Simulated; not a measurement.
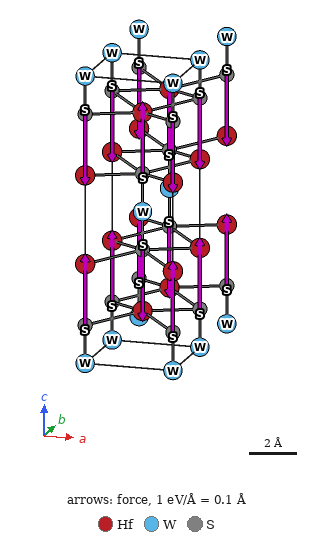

Starting geometry of a crystal of Hf₂WS₂ (a generated structure, set up in I4/mmm) (coarse preliminary run) with the computed forces as purple arrows. Style: ball-and-stick. Shown: the conventional cell (2 times the calculation's cell), repeated 1 × 2 × 1 with one cell outlined, slightly off an axis. Lengths and directions refer to the drawn axes.

Method: DFT PBE, scalar-relativistic, plane waves, PAW. Settings: plane-wave cutoff 420 eV; k-point mesh 6 × 6 × 6; occupations gaussian; smearing width 0.1 eV; no spin polarisation; cell and atoms relaxed; force threshold 0.04 eV/Å; at most 70 steps.

Is this structure relaxed? If not, where do the atoms go?

It isn't relaxed: the largest force vector, on S atoms, is 32.56 eV/Å. The final displacements follow the starting forces only in part (cosine between the two patterns 0.45). The largest moves relative to the cell, 0.87 Å, are those of Hf atoms. Largest moves by element: Hf 0.87 Å, S 0.46 Å. W stays in place. Cell: a = b 3.964 → 3.422 Å (−13.7 %), c 12.871 → 16.244 Å (+26.2 %). Volume −5.9 %. Among the contacts that change: Hf–S 2.740 → 3.867 Å, S–W 1.708 → 2.615 Å, Hf–Hf 3.975 → 3.281 Å, Hf–Hf 3.964 → 3.422 Å. Near contacts open: Hf–S (2.74 → 3.87 Å). Among the angles between lasting bonds that change: S–Hf–S 168.6° → 136.1°, Hf–S–Hf 168.6° → 136.1°, Hf–S–W 95.7° → 68.1°. The space group stays I4/mmm (No. 139). Over 13 accepted moves (15 points after the start) the energy falls by 3450 meV per atom. Largest force component: 33 eV/Å at the start, 0.0021 eV/Å at the end. Pressure: 36.11 GPa at the start and 0.00 GPa at the end. The SCF was repeated twice at an unchanged geometry on a basis and grid sized afresh for the cell, which shifted the energy by 3.3 meV per atom at most.

The PBE cell relaxation behind this (5 atoms in its input) took 2.5 min (wall time) on one thread of AMD EPYC 7R43 (Zen 3), with a peak memory of 0.51 GiB. Command: `dft run input.yaml --threads 1 --pin off --max-ram 2560MiB --backend cpu --events-out ev --progress --plain --runs-dir out`. The host was shared, and the program was a development build.
